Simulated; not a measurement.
For Rh²⁺ in [Kr] 4d7, the spin moment of the 4d shell is fixed at a series of values. Computed with the in-house radial solver: non-relativistic Kohn-Sham, PBEsol, spin-polarised, spherical densities, point nucleus. Wanted, and plotted below: the energy and the exchange splitting.

The energy falls with the moment, to −1.62 eV at M = 3 μB, the largest moment run, in line with Hund's first rule (at fractional spins the functional's fractional-spin error adds to the fall). A fit E = −I M²/4 gives an exchange integral I of about 0.72 eV, and the exchange splitting grows nearly in proportion to M, to 2.16 eV (0.72 eV per μB).

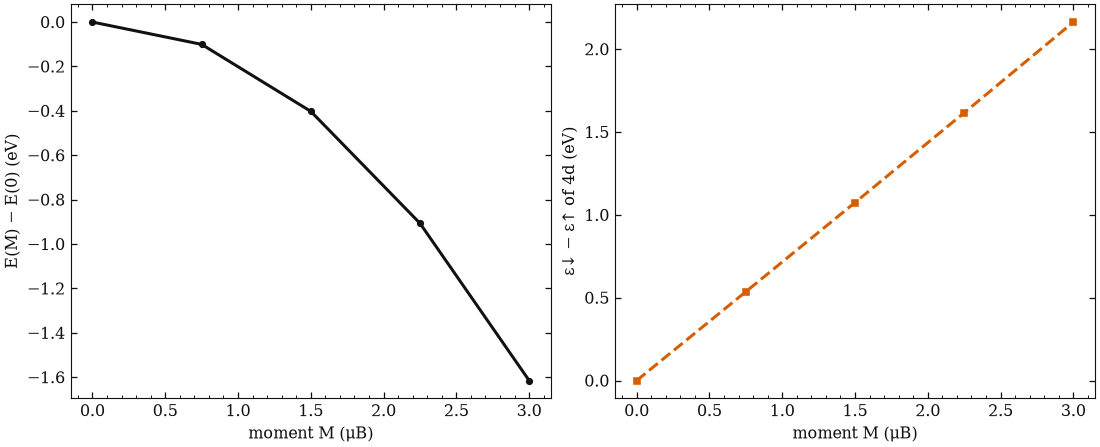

Timing: 5 timed runs behind this took 0.17 to 0.2 s of wall time each (median 0.18 s), on one thread (processor not recorded).
